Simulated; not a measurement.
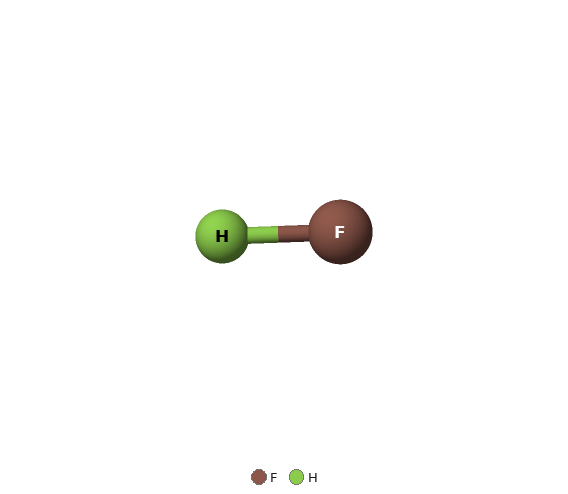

Starting geometry of the run.

Input file:

```yaml
crystal:
  periodic: [false, false, false]
  atoms:
    - {symbol: F, position_ang: [-2.256941, -1.634838, -0.564404]}
    - {symbol: H, position_ang: [-1.560125, -1.052444, -0.416883]}
basis:
  gaussian: {orbitals: def2-TZVP}
hamiltonian: {xc: pbe0, dispersion: d4}
phonons: {temperatures: {t_min: 298.15, t_max: 900, t_step: 200}}
```

Result (its end):

```
mean field -2731.80151061 eV, -100.3918538332 hartree, gradient 3.9e-7 eV, S^2 0.000000; 0 other end points of the search recorded, 0 dependent functions left out
the calculation of the forces begins
reference -2731.80151908 eV, -100.3918541446 hartree; 5, 5 occupied and 32, 32 virtual orbitals, 200 factors
these checks for a lower state are left out or cut short: stability, starts, cluster_reference, orbital_swaps, neighbouring_geometries, increment
200 factors; their error is unknown
mean field -2731.80150992 eV, -100.3918538078 hartree, gradient 3.9e-7 eV, S^2 0.000000; 0 other end points of the search recorded, 0 dependent functions left out
the calculation of the forces begins
reference -2731.80151832 eV, -100.3918541165 hartree; 5, 5 occupied and 32, 32 virtual orbitals, 200 factors
Total energy: -2731.80322170 eV, -100.3919167147 hartree
Atom 0 at    -2.256941    -1.634838    -0.564404 Å, force    -0.000005    -0.000004    -0.000001 eV/Å
Atom 1 at    -1.560125    -1.052444    -0.416883 Å, force     0.000005     0.000004     0.000001 eV/Å
Dipole moment:     0.303570     0.253722     0.064268 e Å
Vibrations: 4152.87 cm⁻¹, zero-point energy 0.257445 eV
```

Timing: the PBE0-D4/def2-TZVP vibrational analysis behind this (2 atoms in its input) needed 0.7 s on 4 threads (processor not recorded). The program was a development build.
